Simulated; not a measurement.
# Electrostatic potential of six layers of 2H-WSSe

Six layers of 2H-WSSe between vacuum on both sides (PBE-D3(BJ), 18 × 18 k-points in the plane). The curve is the electrostatic potential energy of an electron, averaged over planes parallel to the surface; zero is the Fermi level.

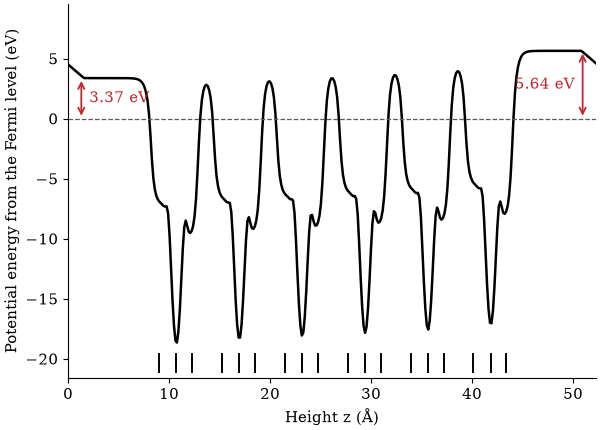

Away from the layers the potential is flat, and its height above the Fermi level is the work function: 5.64 eV on the upper face and 3.37 eV on the lower one. The difference of 2.27 eV is the step that the slab's dipole makes between its two sides. The kink at the cell's edge is the counter-step of the dipole correction. The ticks at the foot mark the 18 atomic layers, 34.4 Å from the first to the last. Near the atoms the curve depends on how their cores are smoothed; only its flat parts count here. The sheet is a model: the run doesn't tell whether it can be made.

Unless a measurement is named, the values are calculated.

Cost of the run (SCF, bands and DOS, PBE-D3(BJ), WSeS, 18 atoms, k-mesh 18×18×1, cutoff 420 eV): 4.4 min of wall time on 4 threads of Arm Neoverse V1, shared host.
